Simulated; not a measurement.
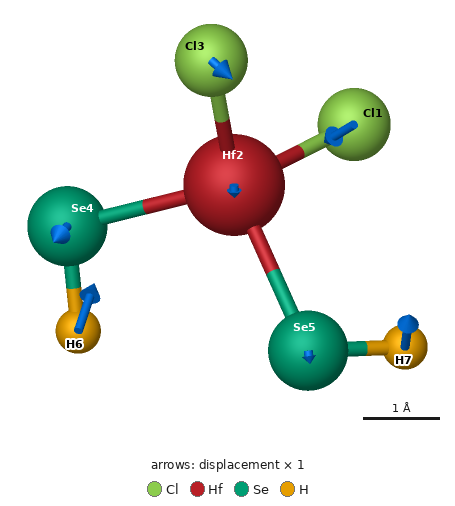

A relaxation of HfH2Se2Cl2. The starting structure is drawn; blue arrows show the displacements, at their true length. The two geometries are superimposed by the best rigid fit.

A ball-and-stick model, seen at a tilt.

The start comes from GFN2-xTB.

Theory: RKS PBE0-D4/def2-TZVP.

Input
```yaml
crystal:
  periodic: [false, false, false]
  atoms:
    - {symbol: Cl, position_ang: [-1.725230, -1.369990, 1.005370]}
    - {symbol: Hf, position_ang: [0.076900, -0.637010, -0.146070]}
    - {symbol: Cl, position_ang: [1.241510, -2.512670, -0.590270]}
    - {symbol: Se, position_ang: [-0.398940, 0.545720, -2.309310]}
    - {symbol: Se, position_ang: [1.046970, 1.099190, 1.403070]}
    - {symbol: H, position_ang: [-0.442410, 1.917420, -1.903400]}
    - {symbol: H, position_ang: [0.201210, 0.957340, 2.540610]}
basis:
  gaussian: {orbitals: def2-TZVP}
hamiltonian: {xc: pbe0, dispersion: d4}
relax: {f_tol: 0.005, max_steps: 150}
```

Command:
```bash
dft run in.yaml --threads 4 --pin off --events-out ev --progress --plain --max-ram 11315MiB
```

Question: Describe the change and its energy.

Answer: The largest move after the best rigid fit is that of H6, 0.88 Å. Largest moves by element: H 0.88 Å, Cl 0.72 Å, Se 0.48 Å, Hf 0.19 Å. Among the contacts that change: Hf2–Cl3 2.252 → 2.322 Å, Cl1–Hf2 2.261 → 2.327 Å, Se5–H7 1.425 → 1.476 Å, Se4–H6 1.431 → 1.476 Å. Among the angles between lasting bonds that change: Hf2–Se4–H6 102.3° → 86.2°, Hf2–Se5–H7 101.2° → 88.7°, Cl3–Hf2–Se5 119.7° → 110.7°. Among other motions, groups turn about Hf2–Se4 by about 55°, Hf2–Se5 by about 45°. The energy falls by 0.343 eV in 20 accepted moves (22 points after the start). The largest force component goes from 1.2 to 0.0026 eV/Å. The line search rejected the trial steps at points 9, 16 of the run, counted from 0. The run took 3 min on 4 threads of Arm Neoverse V1, with other jobs on the host.
